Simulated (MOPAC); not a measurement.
Geometry relaxation of C$_{3}$H$_{10}$Ge (part 1 of 3)

- system: C$_{3}$H$_{10}$Ge
- method: AM1, closed shell (MOPAC 23.2.5)

The atoms were displaced at random from an optimised geometry.

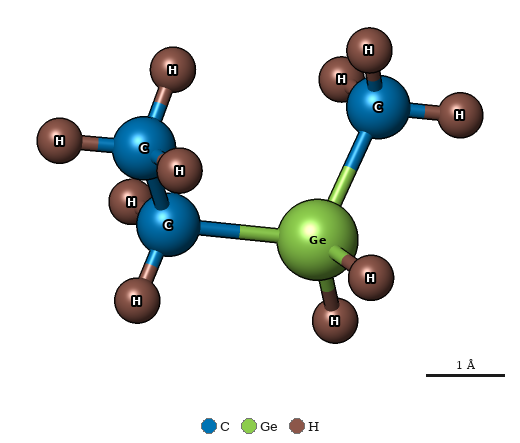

*The input geometry (ball-and-stick view, seen at a tilt). Sticks mark near contacts.*

Bond lengths as drawn: C–C 1.54 Å, C–Ge 1.96 Å, C–H 1.08 to 1.11 Å and Ge–H 1.54 to 1.55 Å.

Results in brief

| quantity | value |
| --- | --- |
| outcome | converged |
| total energy | −22.201569 hartree |
| dispersion energy | 0.000000 hartree |
| heat of formation | −7.13 kcal/mol |
| basis functions | 26 |
| largest force | 0.000 eV/Å |
| HOMO | −10.34 eV |
| LUMO | 0.84 eV |
| dipole moment | 0.20 D |
| hardware | 1 thread of Intel Xeon @ 2.50GHz (Skylake/Cascade Lake), 64 GiB of memory available, shared host |
| peak memory | 0.071 GiB |

MOPAC's energies along a path are heats of formation.

Input file (job.mop)
```
AM1 CHARGE=0 DISP MULLIK GRADIENTS CYCLES=300 GNORM=0.02 AUX(PRECISION=9) THREADS=1
job C3H10Ge
C[CH2][GeH2][CH3]
C     -0.786788     1.079737     1.285250
C     -0.604757    -0.429257     1.055915
Ge     0.856126    -0.842200    -0.187355
C      0.500115    -0.066658    -1.952021
H     -1.042298     1.586235     0.329768
H     -1.630755     1.265437     1.967173
H      0.105859     1.549728     1.671396
H     -1.511746    -0.890426     0.679836
H     -0.388684    -0.915806     2.005155
H      2.180344    -0.252028     0.369284
H      1.008014    -2.366679    -0.313253
H      0.441594     1.020688    -1.876039
H     -0.421045    -0.466369    -2.352599
H      1.308363    -0.283601    -2.629927
```

Launched with:
```bash
mopac job.mop
```

Log
```
MOPAC v23.2.5
AM1 CALCULATION RESULTS

 *  AM1        - The AM1 Hamiltonian to be used
 *
 *
 *
 *                 CHARGE ON SYSTEM = 0
 *
 *
 *
 *  THREADS=1  - MULTI-THREADING NOT USED
 *  CYCLES=    - DO A MAXIMUM OF 300 STEPS
 *  GNORM      - EXIT WHEN GRADIENT NORM DROPS BELOW 0.020
 *  AUX        - OUTPUT AUXILIARY INFORMATION
 *  GRADIENTS  - ALL GRADIENTS TO BE PRINTED
 *  DISP       - PRINT DISPERSION AND HYDROGEN BOND ENERGIES
 *  MULLIK     - THE MULLIKEN ANALYSIS TO BE PERFORMED
AM1 CHARGE=0 DISP MULLIK GRADIENTS CYCLES=300 GNORM=0.02 AUX(PRECISION=9) THREADS=1
 job C3H10Ge
 C[CH2][GeH2][CH3]
   ATOM   CHEMICAL          X               Y               Z
  NUMBER   SYMBOL      (ANGSTROMS)     (ANGSTROMS)     (ANGSTROMS)

     1       C         -0.78678800  *   1.07973700  *   1.28525000  *
     2       C         -0.60475700  *  -0.42925700  *   1.05591500  *
     3      Ge          0.85612600  *  -0.84220000  *  -0.18735500  *
     4       C          0.50011500  *  -0.06665800  *  -1.95202100  *
     5       H         -1.04229800  *   1.58623500  *   0.32976800  *
     6       H         -1.63075500  *   1.26543700  *   1.96717300  *
     7       H          0.10585900  *   1.54972800  *   1.67139600  *
     8       H         -1.51174600  *  -0.89042600  *   0.67983600  *
     9       H         -0.38868400  *  -0.91580600  *   2.00515500  *
    10       H          2.18034400  *  -0.25202800  *   0.36928400  *
    11       H          1.00801400  *  -2.36667900  *  -0.31325300  *
    12       H          0.44159400  *   1.02068800  *  -1.87603900  *
    13       H         -0.42104500  *  -0.46636900  *  -2.35259900  *
    14       H          1.30836300  *  -0.28360100  *  -2.62992700  *

          CARTESIAN COORDINATES

    NO.       ATOM           X           Y           Z

     1         C         -0.7868      1.0797      1.2853
     2         C         -0.6048     -0.4293      1.0559
     3        Ge          0.8561     -0.8422     -0.1874
     4         C          0.5001     -0.0667     -1.9520
     5         H         -1.0423      1.5862      0.3298
     6         H         -1.6308      1.2654      1.9672
     7         H          0.1059      1.5497      1.6714
     8         H         -1.5117     -0.8904      0.6798
     9         H         -0.3887     -0.9158      2.0052
    10         H          2.1803     -0.2520      0.3693
    11         H          1.0080     -2.3667     -0.3133
    12         H          0.4416      1.0207     -1.8760
    13         H         -0.4210     -0.4664     -2.3526
    14         H          1.3084     -0.2836     -2.6299

           Empirical Formula: C3 H10 Ge  =    14 atoms

      MOLECULAR POINT GROUP   :   C1

      RHF CALCULATION, NO. OF DOUBLY OCCUPIED LEVELS = 13

          Geometry optimization using EF

          DIAGONAL MATRIX USED AS START HESSIAN
```

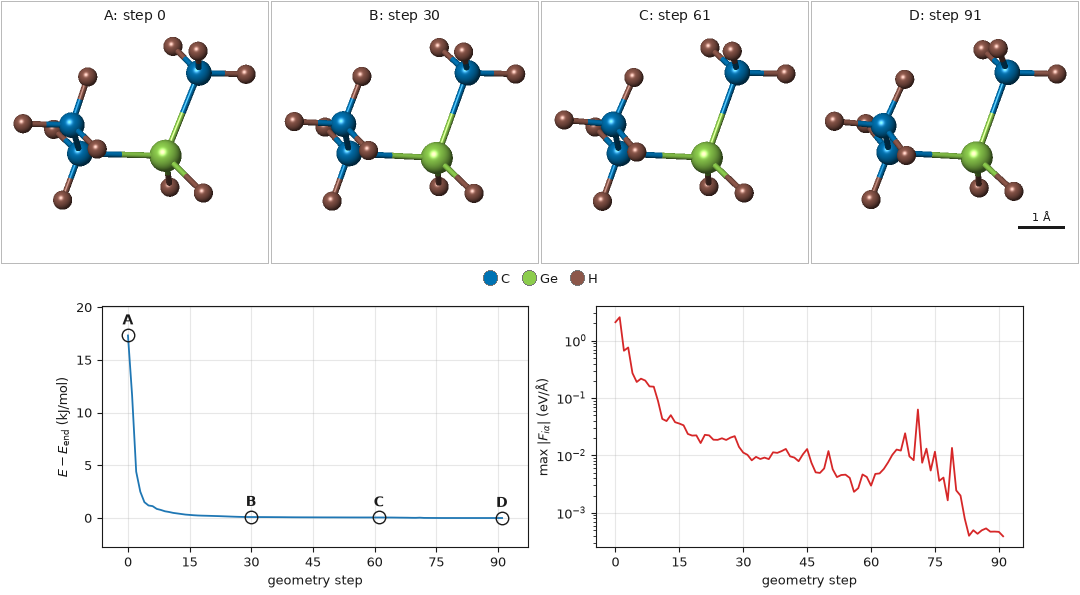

*Frames of the relaxation (ball-and-stick view, seen at a tilt) above the curves, on which the letters mark them (steps are counted from 0).*

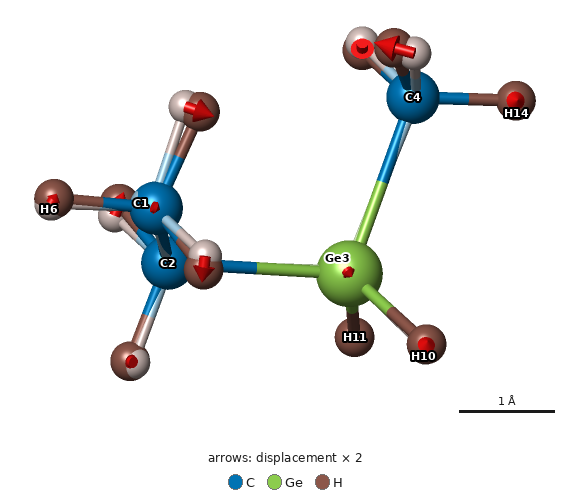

*Start (faint) and end (solid) with the displacements as red arrows, magnified 2 times (ball-and-stick view, seen at a tilt). The two geometries are laid on each other by the best rigid fit.*

The atom that moves furthest after the best rigid fit is H12 (0.23 Å). By element the largest moves are H 0.23 Å, Ge 0.05 Å, C 0.05 Å. Among the contacts that change: C1–C2 1.537 → 1.490 Å, C2–Ge3 1.962 → 2.002 Å, C1–H7 1.080 → 1.118 Å, C2–H8 1.085 → 1.111 Å. Among the angles that change: H10–Ge3–H11 108.8° → 113.7°, H12–C4–H14 106.5° → 110.6°, C2–Ge3–C4 110.6° → 107.1°. Over 91 geometry steps the energy falls by 17.3 kJ/mol. Largest force component: 2.1 eV/Å at the start, 0.00039 eV/Å at the end. (Atoms are counted from 1 in the order of the input.)

```
 CYCLE:     1 TIME:   0.004 TIME LEFT:  2.00D  GRAD.:    96.475 HEAT: -2.990138
 CYCLE:     2 TIME:   0.008 TIME LEFT:  2.00D  GRAD.:    94.504 HEAT: -4.341784
 CYCLE:     3 TIME:   0.004 TIME LEFT:  2.00D  GRAD.:    36.970 HEAT: -6.079196
 CYCLE:     4 TIME:   0.004 TIME LEFT:  2.00D  GRAD.:    29.788 HEAT: -6.533229
 CYCLE:     5 TIME:   0.004 TIME LEFT:  2.00D  GRAD.:    15.754 HEAT: -6.771196
 CYCLE:     6 TIME:   0.008 TIME LEFT:  2.00D  GRAD.:     9.429 HEAT: -6.846158
 CYCLE:     7 TIME:   0.004 TIME LEFT:  2.00D  GRAD.:    11.961 HEAT: -6.861421
 CYCLE:     8 TIME:   0.004 TIME LEFT:  2.00D  GRAD.:     8.650 HEAT: -6.923953
 CYCLE:     9 TIME:   0.004 TIME LEFT:  2.00D  GRAD.:     9.029 HEAT: -6.947614
 CYCLE:    10 TIME:   0.004 TIME LEFT:  2.00D  GRAD.:     7.307 HEAT: -6.978001
 CYCLE:    11 TIME:   0.004 TIME LEFT:  2.00D  GRAD.:     5.427 HEAT: -6.993893
 CYCLE:    12 TIME:   0.004 TIME LEFT:  2.00D  GRAD.:     2.568 HEAT: -7.014384
 CYCLE:    13 TIME:   0.004 TIME LEFT:  2.00D  GRAD.:     2.751 HEAT: -7.027019
 CYCLE:    14 TIME:   0.004 TIME LEFT:  2.00D  GRAD.:     3.030 HEAT: -7.040018
 CYCLE:    15 TIME:   0.008 TIME LEFT:  2.00D  GRAD.:     2.410 HEAT: -7.052832
 CYCLE:    16 TIME:   0.000 TIME LEFT:  2.00D  GRAD.:     2.266 HEAT: -7.060075
 CYCLE:    17 TIME:   0.004 TIME LEFT:  2.00D  GRAD.:     1.847 HEAT: -7.067542
 CYCLE:    18 TIME:   0.004 TIME LEFT:  2.00D  GRAD.:     1.602 HEAT: -7.073277
 CYCLE:    19 TIME:   0.004 TIME LEFT:  2.00D  GRAD.:     1.310 HEAT: -7.076830
 CYCLE:    20 TIME:   0.008 TIME LEFT:  2.00D  GRAD.:     1.236 HEAT: -7.079236
 CYCLE:    21 TIME:   0.000 TIME LEFT:  2.00D  GRAD.:     1.173 HEAT: -7.081827
 CYCLE:    22 TIME:   0.004 TIME LEFT:  2.00D  GRAD.:     1.148 HEAT: -7.084783
 CYCLE:    23 TIME:   0.004 TIME LEFT:  2.00D  GRAD.:     1.116 HEAT: -7.087471
 CYCLE:    24 TIME:   0.004 TIME LEFT:  2.00D  GRAD.:     1.181 HEAT: -7.090917
 CYCLE:    25 TIME:   0.004 TIME LEFT:  2.00D  GRAD.:     1.238 HEAT: -7.094357
 CYCLE:    26 TIME:   0.004 TIME LEFT:  2.00D  GRAD.:     1.196 HEAT: -7.098072
 CYCLE:    27 TIME:   0.004 TIME LEFT:  2.00D  GRAD.:     1.083 HEAT: -7.101307
 CYCLE:    28 TIME:   0.008 TIME LEFT:  2.00D  GRAD.:     1.038 HEAT: -7.104342
 CYCLE:    29 TIME:   0.008 TIME LEFT:  2.00D  GRAD.:     0.911 HEAT: -7.106404
 CYCLE:    30 TIME:   0.004 TIME LEFT:  2.00D  GRAD.:     0.647 HEAT: -7.107820
 CYCLE:    31 TIME:   0.004 TIME LEFT:  2.00D  GRAD.:     0.454 HEAT: -7.108501
 CYCLE:    32 TIME:   0.004 TIME LEFT:  2.00D  GRAD.:     0.412 HEAT: -7.108828
 CYCLE:    33 TIME:   0.004 TIME LEFT:  2.00D  GRAD.:     0.434 HEAT: -7.109105
 CYCLE:    34 TIME:   0.008 TIME LEFT:  2.00D  GRAD.:     0.466 HEAT: -7.109455
 CYCLE:    35 TIME:   0.004 TIME LEFT:  2.00D  GRAD.:     0.474 HEAT: -7.109934
 CYCLE:    36 TIME:   0.008 TIME LEFT:  2.00D  GRAD.:     0.453 HEAT: -7.110488
 CYCLE:    37 TIME:   0.004 TIME LEFT:  2.00D  GRAD.:     0.467 HEAT: -7.111055
 CYCLE:    38 TIME:   0.004 TIME LEFT:  2.00D  GRAD.:     0.523 HEAT: -7.111637
 CYCLE:    39 TIME:   0.004 TIME LEFT:  2.00D  GRAD.:     0.591 HEAT: -7.112395
 CYCLE:    40 TIME:   0.004 TIME LEFT:  2.00D  GRAD.:     0.623 HEAT: -7.113322
 CYCLE:    41 TIME:   0.000 TIME LEFT:  2.00D  GRAD.:     0.593 HEAT: -7.114082
 CYCLE:    42 TIME:   0.008 TIME LEFT:  2.00D  GRAD.:     0.463 HEAT: -7.114569
 CYCLE:    43 TIME:   0.004 TIME LEFT:  2.00D  GRAD.:     0.345 HEAT: -7.114999
 CYCLE:    44 TIME:   0.000 TIME LEFT:  2.00D  GRAD.:     0.338 HEAT: -7.115237
 CYCLE:    45 TIME:   0.004 TIME LEFT:  2.00D  GRAD.:     0.373 HEAT: -7.115542
 CYCLE:    46 TIME:   0.004 TIME LEFT:  2.00D  GRAD.:     0.532 HEAT: -7.115549
 CYCLE:    47 TIME:   0.008 TIME LEFT:  2.00D  GRAD.:     0.374 HEAT: -7.115936
 CYCLE:    48 TIME:   0.004 TIME LEFT:  2.00D  GRAD.:     0.248 HEAT: -7.116348
 CYCLE:    49 TIME:   0.000 TIME LEFT:  2.00D  GRAD.:     0.244 HEAT: -7.116486
 CYCLE:    50 TIME:   0.004 TIME LEFT:  2.00D  GRAD.:     0.304 HEAT: -7.116773
 CYCLE:    51 TIME:   0.004 TIME LEFT:  2.00D  GRAD.:     0.571 HEAT: -7.116494
 CYCLE:    52 TIME:   0.004 TIME LEFT:  2.00D  GRAD.:     0.339 HEAT: -7.116927
 CYCLE:    53 TIME:   0.004 TIME LEFT:  2.00D  GRAD.:     0.221 HEAT: -7.117257
 CYCLE:    54 TIME:   0.004 TIME LEFT:  2.00D  GRAD.:     0.245 HEAT: -7.117465
 CYCLE:    55 TIME:   0.004 TIME LEFT:  2.00D  GRAD.:     0.312 HEAT: -7.117761
 CYCLE:    56 TIME:   0.004 TIME LEFT:  2.00D  GRAD.:     0.247 HEAT: -7.117845
 CYCLE:    57 TIME:   0.004 TIME LEFT:  2.00D  GRAD.:     0.157 HEAT: -7.117987
 CYCLE:    58 TIME:   0.004 TIME LEFT:  2.00D  GRAD.:     0.152 HEAT: -7.118058
 CYCLE:    59 TIME:   0.004 TIME LEFT:  2.00D  GRAD.:     0.195 HEAT: -7.118122
 CYCLE:    60 TIME:   0.000 TIME LEFT:  2.00D  GRAD.:     0.190 HEAT: -7.118206
 CYCLE:    61 TIME:   0.004 TIME LEFT:  2.00D  GRAD.:     0.181 HEAT: -7.118282
 CYCLE:    62 TIME:   0.004 TIME LEFT:  2.00D  GRAD.:     0.312 HEAT: -7.118501
 CYCLE:    63 TIME:   0.004 TIME LEFT:  2.00D  GRAD.:     0.323 HEAT: -7.118686
 CYCLE:    64 TIME:   0.004 TIME LEFT:  2.00D  GRAD.:     0.280 HEAT: -7.119096
 CYCLE:    65 TIME:   0.004 TIME LEFT:  2.00D  GRAD.:     0.452 HEAT: -7.119557
 CYCLE:    66 TIME:   0.004 TIME LEFT:  2.00D  GRAD.:     0.604 HEAT: -7.120466
 CYCLE:    67 TIME:   0.004 TIME LEFT:  2.00D  GRAD.:     0.831 HEAT: -7.121947
 CYCLE:    68 TIME:   0.004 TIME LEFT:  2.00D  GRAD.:     0.668 HEAT: -7.122997
 CYCLE:    69 TIME:   0.000 TIME LEFT:  2.00D  GRAD.:     1.297 HEAT: -7.123938
 CYCLE:    70 TIME:   0.008 TIME LEFT:  2.00D  GRAD.:     0.637 HEAT: -7.125888
 CYCLE:    71 TIME:   0.004 TIME LEFT:  2.00D  GRAD.:     0.439 HEAT: -7.126729
 CYCLE:    72 TIME:   0.004 TIME LEFT:  2.00D  GRAD.:     3.324 HEAT: -7.122885
 CYCLE:    73 TIME:   0.000 TIME LEFT:  2.00D  GRAD.:     0.479 HEAT: -7.128220
 CYCLE:    74 TIME:   0.008 TIME LEFT:  2.00D  GRAD.:     0.819 HEAT: -7.128839
 CYCLE:    75 TIME:   0.004 TIME LEFT:  2.00D  GRAD.:     0.352 HEAT: -7.129535
 CYCLE:    76 TIME:   0.008 TIME LEFT:  2.00D  GRAD.:     0.729 HEAT: -7.129881
 CYCLE:    77 TIME:   0.004 TIME LEFT:  2.00D  GRAD.:     0.218 HEAT: -7.130343
 CYCLE:    78 TIME:   0.004 TIME LEFT:  2.00D  GRAD.:     0.180 HEAT: -7.130560
 CYCLE:    79 TIME:   0.004 TIME LEFT:  2.00D  GRAD.:     0.082 HEAT: -7.130569
 CYCLE:    80 TIME:   0.004 TIME LEFT:  2.00D  GRAD.:     0.592 HEAT: -7.130450
 CYCLE:    81 TIME:   0.004 TIME LEFT:  2.00D  GRAD.:     0.113 HEAT: -7.130622
 CYCLE:    82 TIME:   0.004 TIME LEFT:  2.00D  GRAD.:     0.090 HEAT: -7.130686
 CYCLE:    83 TIME:   0.000 TIME LEFT:  2.00D  GRAD.:     0.044 HEAT: -7.130662
 CYCLE:    84 TIME:   0.004 TIME LEFT:  2.00D  GRAD.:     0.027 HEAT: -7.130686
 CYCLE:    85 TIME:   0.008 TIME LEFT:  2.00D  GRAD.:     0.027 HEAT: -7.130685
 CYCLE:    86 TIME:   0.000 TIME LEFT:  2.00D  GRAD.:     0.027 HEAT: -7.130683
 CYCLE:    87 TIME:   0.004 TIME LEFT:  2.00D  GRAD.:     0.022 HEAT: -7.130686
 CYCLE:    88 TIME:   0.004 TIME LEFT:  2.00D  GRAD.:     0.027 HEAT: -7.130686
 CYCLE:    89 TIME:   0.004 TIME LEFT:  2.00D  GRAD.:     0.026 HEAT: -7.130688
 CYCLE:    90 TIME:   0.004 TIME LEFT:  2.00D  GRAD.:     0.025 HEAT: -7.130695
 CYCLE:    91 TIME:   0.004 TIME LEFT:  2.00D  GRAD.:     0.022 HEAT: -7.130697
 CYCLE:    92 TIME:   0.004 TIME LEFT:  2.00D  GRAD.:     0.020 HEAT: -7.130703

     GRADIENT =  0.01960 IS LESS THAN CUTOFF =  0.02000

 -------------------------------------------------------------------------------
 AM1 CHARGE=0 DISP MULLIK GRADIENTS CYCLES=300 GNORM=0.02 AUX(PRECISION=9) THREADS=1
 job C3H10Ge
 C[CH2][GeH2][CH3]

     GEOMETRY OPTIMISED USING EIGENVECTOR FOLLOWING (EF).
     SCF FIELD WAS ACHIEVED

                              AM1 CALCULATION

          FINAL HEAT OF FORMATION =         -7.13070 KCAL/MOL =     -29.83486 KJ/MOL

          TOTAL ENERGY            =     -13931.69508 KCAL/MOL = ELECTRONIC ENERGY + CORE-CORE REPULSION
          ENERGY OF ATOMS         =      13924.56438 KCAL/MOL
                              SUM =         -7.13070 KCAL/MOL
          DISPERSION ENERGY       =          0.00000 KCAL/MOL
                              SUM =         -7.13070 KCAL/MOL = FINAL HEAT OF FORMATION

          TOTAL ENERGY            =       -604.13548 EV
          ELECTRONIC ENERGY       =      -2239.29994 EV
          CORE-CORE REPULSION     =       1635.16447 EV
          COSMO AREA              =        131.44 SQUARE ANGSTROMS
          COSMO VOLUME            =        124.54 CUBIC ANGSTROMS

          GRADIENT NORM           =          0.01960          =       0.00524 PER ATOM
          IONIZATION POTENTIAL    =         10.340013 EV
          HOMO LUMO ENERGIES (EV) =        -10.340  0.837
          NO. OF FILLED LEVELS    =         13
          MOLECULAR WEIGHT        =        118.7020         POINT GROUP:  C1

          MOLECULAR DIMENSIONS (Angstroms)

            Atom       Atom       Distance
            H    14    H     6     5.61229
            H    12    H    11     3.77904
            H    13    H    10     3.45016

          SCF CALCULATIONS        =         98

          WALL-CLOCK TIME         =      0.383 SECONDS
          COMPUTATION TIME        =      0.269 SECONDS

       FINAL  POINT  AND  DERIVATIVES

   PARAMETER     ATOM    TYPE            VALUE        GRADIENT
      1          1  C    CARTESIAN X    -0.752792      0.000698  KCAL/ANGSTROM
      2          1  C    CARTESIAN Y     1.061676      0.000358  KCAL/ANGSTROM
      3          1  C    CARTESIAN Z     1.267730      0.001411  KCAL/ANGSTROM
      4          2  C    CARTESIAN X    -0.640356      0.001809  KCAL/ANGSTROM
      5          2  C    CARTESIAN Y    -0.407098      0.000512  KCAL/ANGSTROM
      6          2  C    CARTESIAN Z     1.044497      0.000037  KCAL/ANGSTROM
      7          3 Ge    CARTESIAN X     0.888517      0.002860  KCAL/ANGSTROM
      8          3 Ge    CARTESIAN Y    -0.840691     -0.000180  KCAL/ANGSTROM
      9          3 Ge    CARTESIAN Z    -0.172798      0.000389  KCAL/ANGSTROM
     10          4  C    CARTESIAN X     0.454909      0.001606  KCAL/ANGSTROM
     11          4  C    CARTESIAN Y    -0.069802     -0.000384  KCAL/ANGSTROM
     12          4  C    CARTESIAN Z    -1.949605     -0.000999  KCAL/ANGSTROM
     13          5  H    CARTESIAN X    -0.882470      0.002402  KCAL/ANGSTROM
     14          5  H    CARTESIAN Y     1.606719     -0.002171  KCAL/ANGSTROM
     15          5  H    CARTESIAN Z     0.299376      0.003311  KCAL/ANGSTROM
     16          6  H    CARTESIAN X    -1.638095     -0.001404  KCAL/ANGSTROM
     17          6  H    CARTESIAN Y     1.293771      0.000342  KCAL/ANGSTROM
     18          6  H    CARTESIAN Z     1.912943     -0.001519  KCAL/ANGSTROM
     19          7  H    CARTESIAN X     0.157632     -0.006538  KCAL/ANGSTROM
     20          7  H    CARTESIAN Y     1.463599     -0.001091  KCAL/ANGSTROM
     21          7  H    CARTESIAN Z     1.777549      0.000198  KCAL/ANGSTROM
     22          8  H    CARTESIAN X    -1.549468     -0.000284  KCAL/ANGSTROM
     23          8  H    CARTESIAN Y    -0.820172      0.004387  KCAL/ANGSTROM
     24          8  H    CARTESIAN Z     0.557836     -0.003587  KCAL/ANGSTROM
     25          9  H    CARTESIAN X    -0.447198     -0.003993  KCAL/ANGSTROM
     26          9  H    CARTESIAN Y    -0.955150     -0.007085  KCAL/ANGSTROM
     27          9  H    CARTESIAN Z     1.990830     -0.000977  KCAL/ANGSTROM
     28         10  H    CARTESIAN X     2.176174     -0.001399  KCAL/ANGSTROM
     29         10  H    CARTESIAN Y    -0.179910      0.003451  KCAL/ANGSTROM
     30         10  H    CARTESIAN Z     0.365988      0.000341  KCAL/ANGSTROM
     31         11  H    CARTESIAN X     0.985553      0.004003  KCAL/ANGSTROM
     32         11  H    CARTESIAN Y    -2.376418      0.000871  KCAL/ANGSTROM
     33         11  H    CARTESIAN Z    -0.302586      0.000108  KCAL/ANGSTROM
     34         12  H    CARTESIAN X     0.221931      0.009006  KCAL/ANGSTROM
     35         12  H    CARTESIAN Y     1.002837     -0.001753  KCAL/ANGSTROM
     36         12  H    CARTESIAN Z    -1.814435     -0.000776  KCAL/ANGSTROM
     37         13  H    CARTESIAN X    -0.420070     -0.004049  KCAL/ANGSTROM
     38         13  H    CARTESIAN Y    -0.607023      0.005191  KCAL/ANGSTROM
     39         13  H    CARTESIAN Z    -2.359325      0.002966  KCAL/ANGSTROM
     40         14  H    CARTESIAN X     1.332362     -0.004718  KCAL/ANGSTROM
     41         14  H    CARTESIAN Y    -0.197176     -0.002448  KCAL/ANGSTROM
     42         14  H    CARTESIAN Z    -2.609365     -0.000902  KCAL/ANGSTROM

   ATOM   CHEMICAL          X               Y               Z
  NUMBER   SYMBOL      (ANGSTROMS)     (ANGSTROMS)     (ANGSTROMS)

     1       C         -0.75279238  *   1.06167567  *   1.26772998  *
     2       C         -0.64035620  *  -0.40709766  *   1.04449731  *
     3      Ge          0.88851664  *  -0.84069062  *  -0.17279802  *
     4       C          0.45490946  *  -0.06980221  *  -1.94960469  *
     5       H         -0.88247024  *   1.60671880  *   0.29937605  *
     6       H         -1.63809515  *   1.29377120  *   1.91294281  *
     7       H          0.15763158  *   1.46359888  *   1.77754856  *
     8       H         -1.54946846  *  -0.82017173  *   0.55783578  *
     9       H         -0.44719785  *  -0.95514954  *   1.99082980  *
    10       H          2.17617429  *  -0.17991045  *   0.36598827  *
    11       H          0.98555342  *  -2.37641847  *  -0.30258589  *
    12       H          0.22193144  *   1.00283730  *  -1.81443546  *
    13       H         -0.42007043  *  -0.60702307  *  -2.35932462  *
    14       H          1.33236238  *  -0.19717594  *  -2.60936548  *

                             CARTESIAN COORDINATES
```
